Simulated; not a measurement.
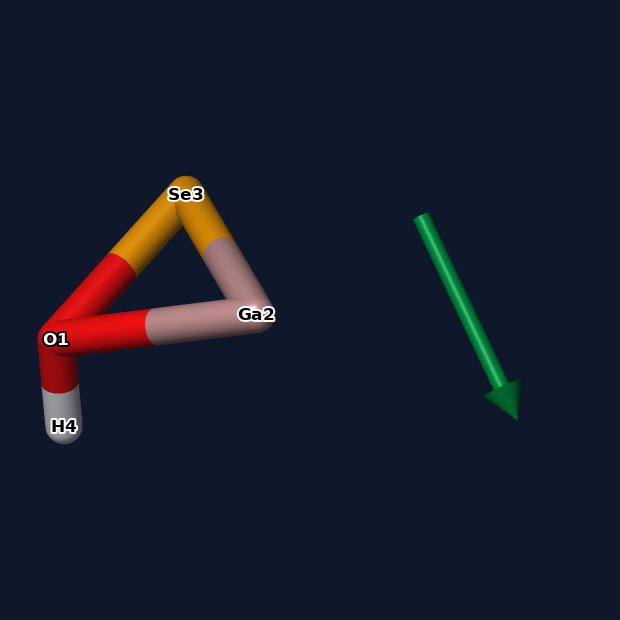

The arrow beside the molecule shows the direction of the dipole moment, from the negative to the positive end (its length means nothing). Computed geometry: PBE-D4/def2-SVP optimisation. No frequency run is at hand to confirm it as a minimum. Level of theory: RKS PBE-D4/def2-SVP.

Question: Estimate the dipole moment.

Answer: 1.60 D; it points from the side of Se3 to the side of Ga2, H4 (the outermost atoms at the two ends).

Run time: the run behind this (4 atoms in its input) took 26 s (wall time) on 2 threads of Arm Neoverse V1. The host was shared, and the program was a development build.
